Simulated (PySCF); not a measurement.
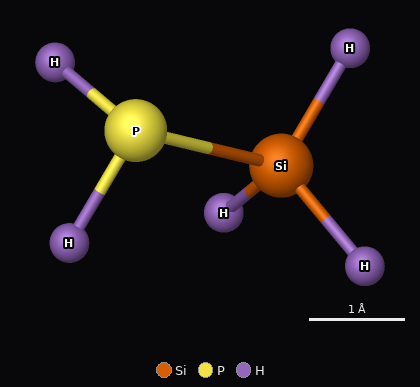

The input geometry (ball-and-stick view, seen at a tilt). Bond lengths as drawn: H–P 1.37 to 1.39 Å, H–Si 1.45 to 1.49 Å and P–Si 2.23 Å.

## Geometry relaxation, with input and output: SiPH₅

- system: SiPH₅, SMILES [SiH3]P
- method: PBE0-D3(BJ)/def2-SVP geometry optimisation, gas phase (PySCF 2.14.0)

### Input
```
{"job": {"xc": "PBE0", "basis": "def2-SVP", "d3": "d3bj", "grid": 2, "kind": "geom", "shake": 0.01}, "charge": 0, "multiplicity": 1}
Si     0.313519     0.437919     0.633844
P      0.192022    -0.843422    -1.187133
H      0.960908     1.689875     0.227641
H      1.095005    -0.267667     1.630388
H     -1.029262     0.790294     1.161182
H     -0.792501    -0.106100    -1.827188
H     -0.709072    -1.734902    -0.661581
```

The first line tells a small driver script what to run in PySCF; the rest is the geometry in Å.

Command:
```bash
OMP_NUM_THREADS=1 python <driver script> task.json out
```

### What the program printed
```
step   0  E = -633.38281787  max force = 0.030109
step   1  E = -633.38650156  max force = 0.005856
step   2  E = -633.38663402  max force = 0.000894
step   3  E = -633.38664316  max force = 0.000237
optimisation converged
```

### Trajectory as extended XYZ (Å, eV, eV/Å), 4 frames, from step=0 to step=3
```
7
Properties=species:S:1:pos:R:3:forces:R:3 step=0 energy=-17235.22436
Si    0.3135    0.4379    0.6338   -0.7336   0.2687  -0.3900
P     0.1920   -0.8434   -1.1871    1.5483  -0.0469  -0.5398
H     0.9609    1.6899    0.2276    0.3423   0.4156  -0.0655
H     1.0950   -0.2677    1.6304    0.4597  -0.3559   0.6103
H    -1.0293    0.7903    1.1612   -0.1467   0.0073   0.2085
H    -0.7925   -0.1061   -1.8272   -0.6358   0.6143  -0.3959
H    -0.7091   -1.7349   -0.6616   -0.8341  -0.9030   0.5724
7
Properties=species:S:1:pos:R:3:forces:R:3 step=1 energy=-17235.32459
Si    0.2828    0.4632    0.6243    0.0695   0.0512   0.1063
P     0.2328   -0.8645   -1.2074   -0.3011  -0.0036  -0.0582
H     0.9869    1.7304    0.2559   -0.0452  -0.0182  -0.0151
H     1.0894   -0.2267    1.6759   -0.0006  -0.0266  -0.0069
H    -1.0569    0.7940    1.2019   -0.0025  -0.0050  -0.0541
H    -0.7888   -0.0823   -1.8568    0.1579  -0.1469   0.1048
H    -0.7067   -1.7945   -0.6377    0.1221   0.1492  -0.0767
7
Properties=species:S:1:pos:R:3:forces:R:3 step=2 energy=-17235.32820
Si    0.2866    0.4629    0.6273    0.0386   0.0135   0.0460
P     0.2301   -0.8624   -1.2079   -0.0449  -0.0155  -0.0176
H     0.9823    1.7313    0.2547   -0.0144   0.0043  -0.0030
H     1.0915   -0.2322    1.6771   -0.0064  -0.0073  -0.0105
H    -1.0581    0.7897    1.1925   -0.0091   0.0004  -0.0189
H    -0.7868   -0.0887   -1.8514    0.0179  -0.0119   0.0111
H    -0.7062   -1.7808   -0.6363    0.0183   0.0165  -0.0070
7
Properties=species:S:1:pos:R:3:forces:R:3 step=3 energy=-17235.32845
Si    0.2889    0.4631    0.6284    0.0103   0.0026   0.0122
P     0.2294   -0.8624   -1.2081    0.0088  -0.0065  -0.0083
H     0.9808    1.7335    0.2558   -0.0042   0.0022   0.0011
H     1.0917   -0.2351    1.6771   -0.0025  -0.0013  -0.0025
H    -1.0592    0.7877    1.1868   -0.0028   0.0009  -0.0051
H    -0.7867   -0.0886   -1.8492   -0.0063   0.0065  -0.0029
H    -0.7055   -1.7786   -0.6347   -0.0033  -0.0043   0.0055
```

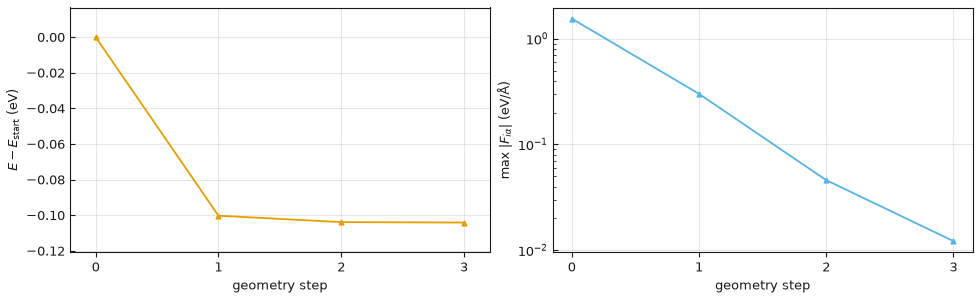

Progress of the relaxation, step by step (steps are counted from 0).

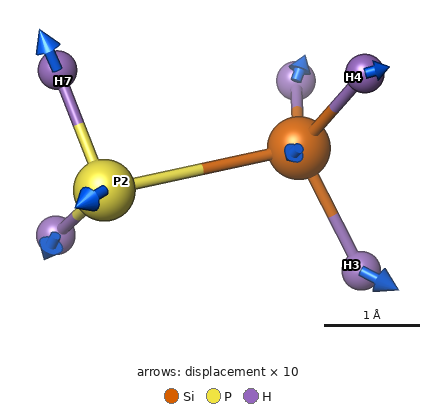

The starting structure with the displacements as blue arrows, magnified 10 times (ball-and-stick view, seen at a tilt). The two geometries are laid on each other by the best rigid fit. The energy falls by 0.104 eV in 3 geometry steps. The largest force component goes from 1.5 to 0.012 eV/Å. H7 moves most after the best rigid fit: 0.049 Å. By element the largest moves are H 0.049 Å, P 0.048 Å, Si 0.027 Å. Among the contacts that change: P2–H7 1.372 → 1.429 Å, Si1–H4 1.450 → 1.494 Å, P2–H6 1.387 → 1.429 Å, Si1–P2 2.230 → 2.266 Å. Among the angles that change: H3–Si1–H4 111.6° → 108.9°, Si1–P2–H6 96.3° → 93.8°, H4–Si1–H5 111.0° → 108.9°. (Atoms are counted from 1 in the order of the input.)

### Summary

```tsv
quantity	value
outcome	converged
total energy	−633.386643 hartree
dipole moment	0.87 D
point group	Cs
hardware	1 CPU thread, shared host
wall time	4 s
peak memory	0.34 GiB
```

Hardware: one thread of Intel Xeon 6975P-C. The machine was shared with other jobs.
